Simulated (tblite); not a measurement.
Geometry relaxation of C$_{4}$H$_{8}$O$_{2}$Si$_{2}$ (part 1 of 2)

The run: geometry relaxation of C$_{4}$H$_{8}$O$_{2}$Si$_{2}$. Method and program: GFN2-xTB geometry optimisation, gas phase (tblite 0.8.0).

It belongs to a series of runs on one base structure; here: constitutional isomer.

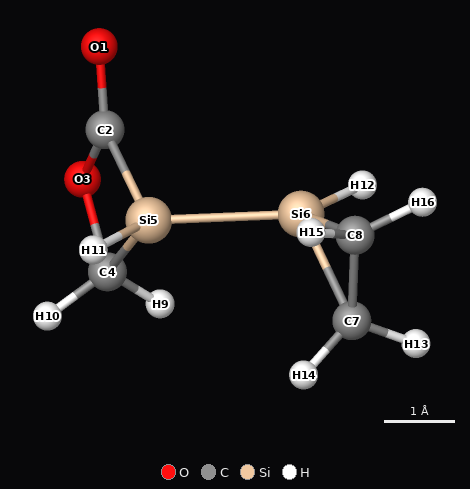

Fig. 1: The structure as given in the input (ball-and-stick view, seen at a tilt; atoms are numbered from 1 in the order of the input).

**Input file**
```
{"job": {"kind": "relax", "xc": "GFN2-xTB", "basis": "xTB"}, "charge": 0, "multiplicity": 1}
O      2.469300     1.241100     2.153400
C      2.281900     0.841100     1.017000
O      3.128400     0.200000     0.166600
C      2.200800     0.072400    -0.974500
Si     0.831400     0.852000     0.009600
Si    -0.709500    -0.557200     0.735000
C     -2.111800    -0.812000    -0.478300
C     -2.465400    -0.066300     0.769100
H      2.079300    -0.988400    -1.242200
H      2.556100     0.626200    -1.828000
H      0.364700     2.165100    -0.548500
H     -0.355400    -1.879700     1.316700
H     -2.443400    -1.842000    -0.560100
H     -2.047300    -0.267000    -1.408100
H     -2.693900     0.996400     0.683700
H     -3.092800    -0.572700     1.512400
```

The first line tells a small driver script what to run in tblite; the rest is the geometry in Å.

Launch command:
```bash
OMP_NUM_THREADS=1 python <driver script> task.json out
```

**Output**
```
step      E/eV     max force
  0    -655.82523    4.856
  1    -656.09888    5.085
  2    -656.24232    1.939
  3    -656.32313    1.129
  4    -656.40938    0.659
  5    -656.48537    0.669
  6    -656.51545    0.569
  7    -656.52984    0.321
  8    -656.54394    0.354
  9    -656.55552    0.321
 10    -656.56482    0.257
 11    -656.57182    0.223
 12    -656.57847    0.236
 13    -656.58557    0.264
 14    -656.59181    0.186
 15    -656.59578    0.134
 16    -656.59829    0.145
 17    -656.60050    0.149
 18    -656.60315    0.179
 19    -656.60655    0.165
 20    -656.61031    0.157
 21    -656.61338    0.130
 22    -656.61529    0.088
 23    -656.61669    0.104
 24    -656.61824    0.131
 25    -656.62017    0.149
 26    -656.62210    0.124
 27    -656.62350    0.096
 28    -656.62444    0.074
 29    -656.62529    0.077
 30    -656.62622    0.092
 31    -656.62707    0.085
 32    -656.62770    0.064
 33    -656.62823    0.058
 34    -656.62883    0.076
 35    -656.62942    0.065
 36    -656.62983    0.049
 37    -656.63005    0.030
 38    -656.63018    0.033
 39    -656.63029    0.035
 40    -656.63042    0.030
 41    -656.63055    0.029
 42    -656.63070    0.043
 43    -656.63085    0.037
 44    -656.63100    0.036
 45    -656.63116    0.030
 46    -656.63133    0.048
 47    -656.63149    0.048
 48    -656.63160    0.028
 49    -656.63165    0.020
 50    -656.63170    0.020
 51    -656.63175    0.028
 52    -656.63182    0.025
 53    -656.63191    0.029
 54    -656.63200    0.030
 55    -656.63209    0.027
 56    -656.63216    0.025
 57    -656.63221    0.015
 58    -656.63224    0.019
 59    -656.63229    0.025
 60    -656.63237    0.038
 61    -656.63246    0.035
 62    -656.63252    0.020
 63    -656.63256    0.015
 64    -656.63260    0.021
 65    -656.63265    0.031
 66    -656.63271    0.026
 67    -656.63276    0.025
 68    -656.63280    0.024
 69    -656.63285    0.023
 70    -656.63290    0.027
 71    -656.63293    0.017
 72    -656.63295    0.012
 73    -656.63297    0.011
 74    -656.63299    0.016
 75    -656.63302    0.018
 76    -656.63305    0.012
 77    -656.63307    0.009
```

**Trajectory as extended XYZ (Å, eV, eV/Å), 14 of the 78 frames kept, from step=0 to step=77**
```
16
Properties=species:S:1:pos:R:3:forces:R:3 step=0 energy=-655.82523
O     2.4693    1.2411    2.1534    0.7680  -0.6960  -1.0170
C     2.2819    0.8411    1.0170    2.9200   0.8170   3.4680
O     3.1284    0.2000    0.1666   -0.8400   0.2250  -0.2110
C     2.2008    0.0724   -0.9745    1.1440  -1.0380  -0.3110
Si    0.8314    0.8520    0.0096   -3.9370   1.7430  -2.2460
Si   -0.7095   -0.5572    0.7350    1.4150  -1.6500   0.7430
C    -2.1118   -0.8120   -0.4783    0.1860  -0.6110  -0.6150
C    -2.4654   -0.0663    0.7691   -1.6920   0.6360   0.9690
H     2.0793   -0.9884   -1.2422    0.3010   0.2740   0.0140
H     2.5561    0.6262   -1.8280    0.4540   0.0270  -0.2640
H     0.3647    2.1651   -0.5485    0.2810  -0.3760   0.1780
H    -0.3554   -1.8797    1.3167   -0.1200   0.3970   0.0590
H    -2.4434   -1.8420   -0.5601   -0.3210   0.4190  -0.1870
H    -2.0473   -0.2670   -1.4081   -0.4450  -0.0940   0.0200
H    -2.6939    0.9964    0.6837   -0.1480  -0.3750  -0.0430
H    -3.0928   -0.5727    1.5124    0.0350   0.3030  -0.5560
16
Properties=species:S:1:pos:R:3:forces:R:3 step=6 energy=-656.51545
O     2.6487    1.1873    2.1737   -0.0350   0.1430   0.1130
C     2.2952    0.9059    1.0672    0.4470  -0.2450  -0.2530
O     3.0708    0.2211    0.1772   -0.0420   0.0330  -0.0610
C     2.2237    0.0736   -0.9776   -0.0800   0.0280  -0.0750
Si    0.7481    0.9193   -0.0654   -0.1470   0.2270   0.1990
Si   -0.6840   -0.6453    0.7597    0.1560   0.0590  -0.1170
C    -2.0937   -0.8332   -0.4729   -0.2410  -0.1040  -0.0980
C    -2.4827   -0.0745    0.7878   -0.0740  -0.0230   0.1450
H     2.1346   -0.9873   -1.2410    0.0660   0.1700   0.0910
H     2.6381    0.6043   -1.8368    0.1850  -0.0310   0.0890
H     0.3535    2.2398   -0.5905    0.0630  -0.1460  -0.0230
H    -0.3437   -1.9193    1.3822   -0.0080   0.0440   0.1530
H    -2.5220   -1.8133   -0.5940   -0.2320  -0.0290   0.0020
H    -2.1131   -0.2810   -1.4005   -0.0500   0.0510   0.0260
H    -2.7257    0.9769    0.6771    0.0540  -0.1720  -0.0150
H    -3.1554   -0.5652    1.4777   -0.0630  -0.0040  -0.1730
16
Properties=species:S:1:pos:R:3:forces:R:3 step=12 energy=-656.57847
O     2.6906    1.1997    2.1647    0.1660   0.0280   0.0690
C     2.3512    0.8988    1.0574    0.0860   0.0170   0.0500
O     3.0958    0.2179    0.1603   -0.0300   0.1120   0.1440
C     2.2225    0.1019   -0.9798    0.1820  -0.0800   0.0060
Si    0.7600    0.9513   -0.0160   -0.0520  -0.1230  -0.1940
Si   -0.6859   -0.6659    0.7195    0.0390   0.0620  -0.0420
C    -2.1347   -0.8558   -0.4780   -0.0600  -0.0590  -0.0920
C    -2.4854   -0.1016    0.7955   -0.1430   0.0350   0.0260
H     2.1412   -0.9595   -1.2265   -0.0920   0.0340  -0.0490
H     2.6947    0.6051   -1.8239   -0.0690   0.0710  -0.0340
H     0.3629    2.2374   -0.6139    0.0570  -0.0770   0.0700
H    -0.3472   -1.8922    1.4348   -0.0070   0.0360   0.0600
H    -2.6102   -1.8163   -0.6015   -0.0480   0.0220  -0.0320
H    -2.1481   -0.2755   -1.3891   -0.0680  -0.0460  -0.0310
H    -2.7174    0.9472    0.6727   -0.0020  -0.0090   0.0210
H    -3.1975   -0.5835    1.4478    0.0430  -0.0220   0.0260
16
Properties=species:S:1:pos:R:3:forces:R:3 step=18 energy=-656.60315
O     2.7505    1.2223    2.1686   -0.0090  -0.0190  -0.1230
C     2.3858    0.9039    1.0727   -0.0620   0.0220   0.0070
O     3.1259    0.2310    0.1670    0.0430  -0.0120  -0.0210
C     2.2541    0.1109   -0.9731    0.0320  -0.0020   0.0130
Si    0.7805    0.9250   -0.0222    0.0470  -0.0050   0.1730
Si   -0.7011   -0.6675    0.6868   -0.1000  -0.0960  -0.0330
C    -2.1775   -0.8704   -0.4914    0.0740  -0.0030   0.0120
C    -2.5040   -0.1143    0.7899   -0.0070   0.0120  -0.0450
H     2.1366   -0.9412   -1.2334    0.1150  -0.0610  -0.0150
H     2.7048    0.6263   -1.8206    0.0020   0.0300  -0.0120
H     0.3880    2.2117   -0.6021    0.0090   0.0540   0.0060
H    -0.3564   -1.8519    1.4738   -0.0330   0.0460  -0.0340
H    -2.6713   -1.8222   -0.6171    0.0200   0.0190   0.0140
H    -2.1932   -0.2889   -1.4030   -0.0610  -0.0310   0.0010
H    -2.7272    0.9351    0.6775   -0.0890   0.0530  -0.0100
H    -3.2031   -0.6007    1.4506    0.0180  -0.0090   0.0660
16
Properties=species:S:1:pos:R:3:forces:R:3 step=24 energy=-656.61824
O     2.7949    1.2463    2.1534   -0.0140   0.0040   0.0180
C     2.4135    0.9008    1.0727    0.0060   0.0160   0.0210
O     3.1574    0.2437    0.1620    0.0430  -0.0090  -0.0560
C     2.2779    0.1083   -0.9696   -0.0360   0.0270   0.0030
Si    0.7940    0.8999    0.0082    0.0910  -0.0180  -0.0920
Si   -0.7290   -0.6747    0.6560   -0.0040   0.0590   0.0430
C    -2.2107   -0.8774   -0.5041   -0.0740   0.0220   0.0470
C    -2.5292   -0.1094    0.7776    0.0600  -0.0250   0.0120
H     2.2029   -0.9457   -1.2447    0.0530   0.0120   0.0100
H     2.7029    0.6535   -1.8147   -0.0170  -0.0130   0.0250
H     0.4216    2.1976   -0.5685    0.0100   0.0190   0.0330
H    -0.3801   -1.8217    1.4910   -0.0480  -0.0320  -0.0370
H    -2.7019   -1.8303   -0.6202   -0.0220  -0.0560   0.0460
H    -2.2525   -0.3104   -1.4232    0.0110   0.0370   0.0130
H    -2.7832    0.9362    0.6736   -0.0150  -0.0450  -0.0470
H    -3.1861   -0.6077    1.4743   -0.0430   0.0040  -0.0390
16
Properties=species:S:1:pos:R:3:forces:R:3 step=30 energy=-656.62622
O     2.8165    1.2570    2.1467    0.0020   0.0050   0.0510
C     2.4359    0.9018    1.0698    0.0420  -0.0270  -0.0320
O     3.1899    0.2601    0.1519   -0.0030   0.0490   0.0190
C     2.3025    0.1067   -0.9701    0.0320  -0.0010  -0.0270
Si    0.8175    0.8831    0.0054   -0.0830   0.0090   0.0090
Si   -0.7434   -0.6610    0.6471    0.0300   0.0220  -0.0130
C    -2.2385   -0.8858   -0.4978    0.0240  -0.0230  -0.0150
C    -2.5438   -0.1111    0.7788   -0.0910   0.0120  -0.0030
H     2.2635   -0.9474   -1.2491   -0.0150   0.0020  -0.0010
H     2.6997    0.6698   -1.8146    0.0440   0.0000  -0.0460
H     0.4486    2.1998   -0.5345    0.0240  -0.0220   0.0050
H    -0.4209   -1.8169    1.4779   -0.0130  -0.0460  -0.0040
H    -2.7253   -1.8449   -0.5990    0.0240   0.0210   0.0010
H    -2.2887   -0.3159   -1.4158   -0.0120  -0.0390   0.0180
H    -2.8227    0.9241    0.6506    0.0160   0.0270   0.0150
H    -3.1984   -0.6104    1.4766   -0.0210   0.0120   0.0230
16
Properties=species:S:1:pos:R:3:forces:R:3 step=36 energy=-656.62983
O     2.8211    1.2544    2.1506    0.0010  -0.0380  -0.0310
C     2.4474    0.9009    1.0696   -0.0240   0.0090  -0.0050
O     3.2092    0.2862    0.1417    0.0120   0.0160   0.0010
C     2.3200    0.1157   -0.9783    0.0200   0.0120   0.0210
Si    0.8241    0.8737    0.0068    0.0030  -0.0150   0.0130
Si   -0.7554   -0.6518    0.6533   -0.0170  -0.0280   0.0000
C    -2.2474   -0.8915   -0.4908   -0.0140   0.0060  -0.0010
C    -2.5649   -0.1106    0.7790    0.0440   0.0070   0.0170
H     2.2865   -0.9418   -1.2481   -0.0040   0.0130   0.0180
H     2.7177    0.6703   -1.8302   -0.0140   0.0030   0.0050
H     0.4693    2.1979   -0.5206   -0.0010  -0.0020  -0.0140
H    -0.4493   -1.8327    1.4606   -0.0020   0.0180  -0.0090
H    -2.7245   -1.8549   -0.5869    0.0040  -0.0180   0.0170
H    -2.3082   -0.3317   -1.4127   -0.0020   0.0060  -0.0180
H    -2.8347    0.9271    0.6454   -0.0040  -0.0060   0.0050
H    -3.2185   -0.6022    1.4843   -0.0030   0.0180  -0.0170
16
Properties=species:S:1:pos:R:3:forces:R:3 step=41 energy=-656.63055
O     2.8220    1.2462    2.1512   -0.0100  -0.0030   0.0250
C     2.4480    0.9006    1.0681    0.0040  -0.0040   0.0230
O     3.2151    0.2966    0.1387   -0.0050   0.0090  -0.0180
C     2.3249    0.1200   -0.9776   -0.0240   0.0020  -0.0140
Si    0.8237    0.8694    0.0077    0.0290   0.0030  -0.0040
Si   -0.7579   -0.6550    0.6510    0.0050   0.0020  -0.0040
C    -2.2517   -0.8917   -0.4906    0.0070   0.0000   0.0050
C    -2.5640   -0.1087    0.7804   -0.0060  -0.0020  -0.0170
H     2.2900   -0.9381   -1.2425    0.0150  -0.0080   0.0040
H     2.7180    0.6720   -1.8328   -0.0120   0.0050  -0.0030
H     0.4731    2.1945   -0.5217   -0.0060  -0.0070  -0.0060
H    -0.4538   -1.8348    1.4579    0.0060  -0.0050   0.0060
H    -2.7232   -1.8588   -0.5801   -0.0120   0.0090   0.0030
H    -2.3131   -0.3350   -1.4149   -0.0110  -0.0090   0.0030
H    -2.8356    0.9282    0.6462    0.0160   0.0110  -0.0070
H    -3.2231   -0.5965    1.4828    0.0050  -0.0040   0.0040
```

The GFN2-xTB geometry optimisation behind this (16 atoms in its input) took 1 s (wall time) on one thread of Arm Neoverse N1, with a peak memory of 0.18 GiB. The host was shared with other jobs, which can slow a run.
